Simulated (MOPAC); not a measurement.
# F2HSSi (SMILES F[SiH](F)[S]): PM6-D3

What is the adiabatic ionisation energy of F2HSSi at PM6-D3? 

The calculation is run with MOPAC 23.2.5.

**1. Starting point**

F2HSSi: 5 atoms, total charge 0, spin state doublet. As SMILES, `F[SiH](F)[S]`. The shape was changed from the relaxed one by the stated rule. The run starts from this shape.

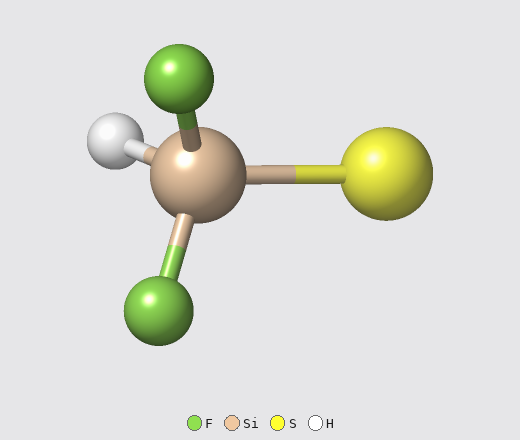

Viewed from a chosen angle; fluorine green, silicon light orange, sulfur yellow, hydrogen white.

**2. A geometry optimisation at PM6-D3**

calc.mop reads:

```
PM6-D3 GNORM=0.02 MULLIK CYCLES=300 PRECISE DISP DOUBLET EF AUX(PRECISION=9) THREADS=1
job F2HSSi

F -0.289473 1 -0.446128 1 1.515232 1
Si 0.088737 1 -0.002646 1 0.050966 1
F 0.074843 1 1.596283 1 0.073562 1
S -1.256962 1 -0.776464 1 -1.367432 1
H 1.428393 1 -0.489229 1 -0.297596 1
```

Started as:

```
mopac calc.mop
```

calc.out, cut to the lines that bear on the results:

```text
MOPAC v23.2.5
PM6-D3 CALCULATION RESULTS
[...]
 *  GNORM      - EXIT WHEN GRADIENT NORM DROPS BELOW 0.020
[...]
           Empirical Formula: H F2 Si S  =     5 atoms
      MOLECULAR POINT GROUP   :   Cs
[...]
 CYCLE:     1 TIME:   0.020 TIME LEFT:  2.00D  GRAD.:    29.868 HEAT: -171.5652
[...]
 CYCLE:    19 TIME:   0.004 TIME LEFT:  2.00D  GRAD.:     0.013 HEAT: -172.5813
[...]
     SCF FIELD WAS ACHIEVED
[...]
                              SUM =       -172.58133 KCAL/MOL = FINAL HEAT OF FORMATION
          TOTAL ENERGY            =      -1206.65021 EV
          ELECTRONIC ENERGY       =      -2414.49003 EV
          CORE-CORE REPULSION     =       1207.83983 EV
          COSMO AREA              =        108.80 SQUARE ANGSTROMS
          COSMO VOLUME            =         97.16 CUBIC ANGSTROMS
          GRADIENT NORM           =          0.01302          =       0.00582 PER ATOM
          IONIZATION POTENTIAL    =          9.720030 EV
          ALPHA SOMO LUMO (EV)    =        -10.176 -0.466
          BETA  SOMO LUMO (EV)    =         -9.720 -3.168
          NO. OF ALPHA ELECTRONS  =         13
          NO. OF BETA  ELECTRONS  =         12
          MOLECULAR WEIGHT        =         99.1502         POINT GROUP:  Cs
[...]
                             CARTESIAN COORDINATES
   1    F       -0.296185344    -0.467707083     1.492316763
   2   Si        0.089240295     0.004692499     0.054254946
   3    F        0.065467212     1.566401892     0.039301411
   4    S       -1.242527335    -0.750481686    -1.334180640
   5    H        1.414174081    -0.451085859    -0.254258068
           Empirical Formula: H F2 Si S  =     5 atoms
      MOLECULAR POINT GROUP   :   Cs
[...]
              NET ATOMIC CHARGES AND DIPOLE CONTRIBUTIONS
  ATOM NO.   TYPE          CHARGE      No. of ELECS.   s-Pop       p-Pop       d-Pop
    1          F          -0.278256        7.2783     1.92717     5.35109
    2         Si           0.714447        3.2856     1.00162     1.04059     1.24335
    3          F          -0.278247        7.2782     1.92717     5.35108
    4          S          -0.181129        6.1811     1.93970     4.15623     0.08521
    5          H           0.023186        0.9768     0.97681
 DIPOLE           X         Y         Z       TOTAL
 POINT-CHG.     1.853    -0.850    -0.728     2.165
 HYBRID        -1.538     0.261    -0.017     1.560
 SUM            0.315    -0.589    -0.746     1.001
[...]
                    (S**2)  =    0.757784
[...]
 * JOB ENDED NORMALLY *
[...]
```

Wall time 0.16 s (1 thread of Intel Xeon 6975P-C (Granite Rapids), shared host).

Step by step:

```csv
step,energy from the first frame kept (eV),largest force (eV/Å)
0,0.0000,0.8007
1,-0.0345,0.5635
2,-0.0346,0.5455
3,-0.0379,0.5448
4,-0.0410,0.3487
5,-0.0433,0.0723
6,-0.0437,0.0361
7,-0.0440,0.0232
8,-0.0440,0.0135
9,-0.0440,0.0097
10,-0.0440,0.0111
11,-0.0440,0.0080
12,-0.0441,0.0048
13,-0.0441,0.0043
14,-0.0441,0.0043
15,-0.0441,0.0012
16,-0.0441,0.0008
17,-0.0441,0.0006
18,-0.0441,0.0004
```

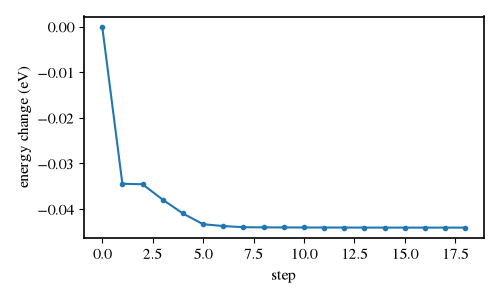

Energy along the run.

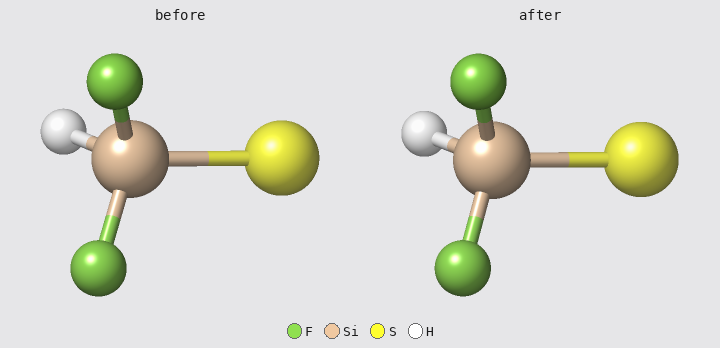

Before and after, at one scale.

After the run. Bond lengths: F1–Si2 1.562 Å, Si2–F3 1.562 Å, Si2–S4 2.067 Å, Si2–H5 1.435 Å. Angles: F1–Si2–F3 107.9°, F1–Si2–S4 110.4°, F3–Si2–S4 110.4°, F1–Si2–H5 109.3°, F3–Si2–H5 109.2°, S4–Si2–H5 109.5°.

**3. The singlet cation: a structure relaxation at PM6-D3**

run.mop reads:

```
PM6-D3 CHARGE=1 CYCLES=300 DISP GNORM=0.05 AUX(PRECISION=6) T=10M THREADS=1
F2HSSi charge 1

F     -0.296185 +1    -0.467707 +1     1.492317 +1
Si     0.089240 +1     0.004692 +1     0.054255 +1
F      0.065467 +1     1.566402 +1     0.039301 +1
S     -1.242527 +1    -0.750482 +1    -1.334181 +1
H      1.414174 +1    -0.451086 +1    -0.254258 +1
```

Started as:

```
mopac run.mop
```

run.out, cut to the lines that bear on the results:

```text
MOPAC v23.2.5
PM6-D3 CALCULATION RESULTS
[...]
 *  GNORM      - EXIT WHEN GRADIENT NORM DROPS BELOW 0.050
[...]
           Empirical Formula: H F2 Si S  =     5 atoms
      MOLECULAR POINT GROUP   :   Cs
[...]
 CYCLE:     1 TIME:   0.008 TIME LEFT: 10.00M  GRAD.:    75.622 HEAT:  70.52705
[...]
 CYCLE:    55 TIME:   0.004 TIME LEFT: 10.00M  GRAD.:     0.025 HEAT: 0.8649243
[...]
     SCF FIELD WAS ACHIEVED
[...]
                              SUM =          0.86492 KCAL/MOL = FINAL HEAT OF FORMATION
          TOTAL ENERGY            =      -1199.14470 EV
          ELECTRONIC ENERGY       =      -2391.05207 EV
          CORE-CORE REPULSION     =       1191.90737 EV
          COSMO AREA              =        106.83 SQUARE ANGSTROMS
          COSMO VOLUME            =         95.36 CUBIC ANGSTROMS
          GRADIENT NORM           =          0.02506          =       0.01121 PER ATOM
          IONIZATION POTENTIAL    =         15.303929 EV
          HOMO LUMO ENERGIES (EV) =        -15.304 -7.174
          NO. OF FILLED LEVELS    =         12
          MOLECULAR WEIGHT        =         99.1502         POINT GROUP:  Cs
[...]
                             CARTESIAN COORDINATES
   1    F       -0.432251391    -0.433354806     1.644443449
   2   Si       -0.222896583     0.172420665     0.245235800
   3    F        0.346720475     1.578624840     0.025292864
   4    S       -0.737712125    -0.997090412    -1.259324985
   5    H       -0.415590557    -0.147844409    -2.284237296
           Empirical Formula: H F2 Si S  =     5 atoms
      MOLECULAR POINT GROUP   :   Cs
[...]
              NET ATOMIC CHARGES AND DIPOLE CONTRIBUTIONS
  ATOM NO.   TYPE          CHARGE      No. of ELECS.   s-Pop       p-Pop       d-Pop
    1          F          -0.243918        7.2439     1.92436     5.31956
    2         Si           1.275381        2.7246     0.88092     0.78291     1.06078
    3          F          -0.241284        7.2413     1.92377     5.31751
    4          S          -0.007302        6.0073     1.88304     3.95834     0.16592
    5          H           0.217122        0.7829     0.78288
 DIPOLE           X         Y         Z       TOTAL
 POINT-CHG.    -0.120    -0.118    -2.595     2.600
 HYBRID        -0.105    -0.260     0.193     0.340
 SUM           -0.225    -0.377    -2.402     2.442
[...]
 * JOB ENDED NORMALLY *
[...]
```

Run time: 0.26 s. Hardware: 1 thread of Intel Xeon 6975P-C (Granite Rapids), shared host.

Step by step:

```csv
step,energy from the first frame kept (eV),largest force (eV/Å)
0,0.0000,2.8544
3,-0.1627,0.7137
6,-0.3071,0.7685
9,-1.9176,3.1670
12,-2.5993,1.0228
15,-2.7879,0.3455
18,-2.8084,0.0663
21,-2.8116,0.0857
24,-2.8307,0.2025
27,-2.8380,0.1624
30,-2.8646,0.5099
33,-2.9254,0.5088
36,-2.9727,0.5626
39,-2.9998,0.2182
42,-3.0113,0.2149
45,-3.0161,0.1190
48,-3.0206,0.0587
51,-3.0208,0.0086
54,-3.0208,0.0007
```

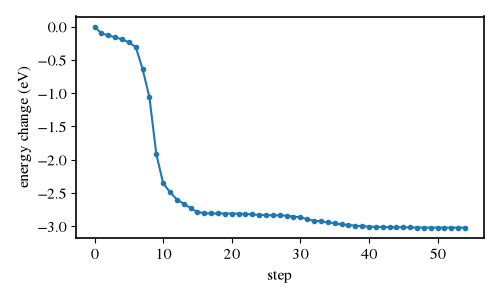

Energy along the run.

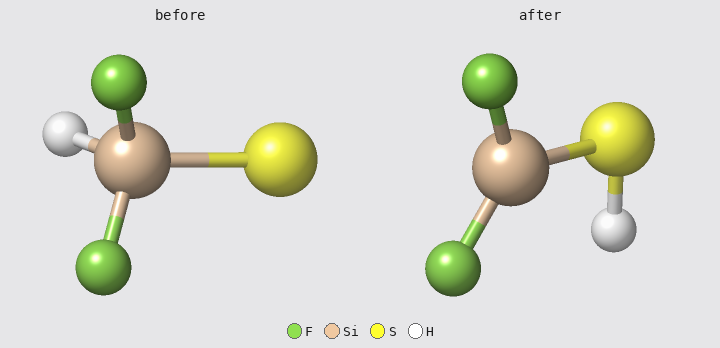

Before and after, at one scale.

After the run. Bond lengths: F1–Si2 1.539 Å, Si2–F3 1.533 Å, Si2–S4 1.974 Å, S4–H5 1.369 Å. Angles: F1–Si2–F3 122.8°, F1–Si2–S4 115.1°, F3–Si2–S4 122.1°, Si2–S4–H5 98.1°.

**4. Outcome**

At PM6-D3:

```
                                                               quantity            value
                                 run 1, PM6-D3: total energy at the end     -44.34358 Eh
                                           run 1, PM6-D3: dipole moment           1.00 D
                      run 1, PM6-D3: HOMO energy (highest over α and β)         -9.72 eV
                       run 1, PM6-D3: LUMO energy (lowest over α and β)         -3.17 eV
                                       run 1, PM6-D3: dispersion energy     -4.11 kJ/mol
                                       run 1, PM6-D3: heat of formation  -172.6 kcal/mol
                                                    run 1, PM6-D3: ⟨S²⟩            0.758
                                singlet cation: total energy at the end     -44.06775 Eh
                                            singlet cation: HOMO energy        -15.30 eV
                                            singlet cation: LUMO energy         -7.17 eV
                                          singlet cation: HOMO–LUMO gap          8.13 eV
                                      singlet cation: dispersion energy     -2.58 kJ/mol
                                      singlet cation: heat of formation     0.9 kcal/mol
adiabatic ionisation energy (to the singlet cation, no zero-point term)         7.521 eV
```

**Reading.** The adiabatic ionisation energy (to the singlet cation, no zero-point term) is 7.52 eV (173 kcal/mol). The second species lost a bond as it relaxed, so this leads to another structure. The optimisation (run 1, PM6-D3) took 18 steps and changed the energy by -0.044 eV. Mulliken charges (run 1, PM6-D3) run from -0.43 on S4 to +1.08 on Si2. The optimisation (singlet cation) took 54 steps and changed the energy by -3.021 eV. Bonds broke or formed on the way.
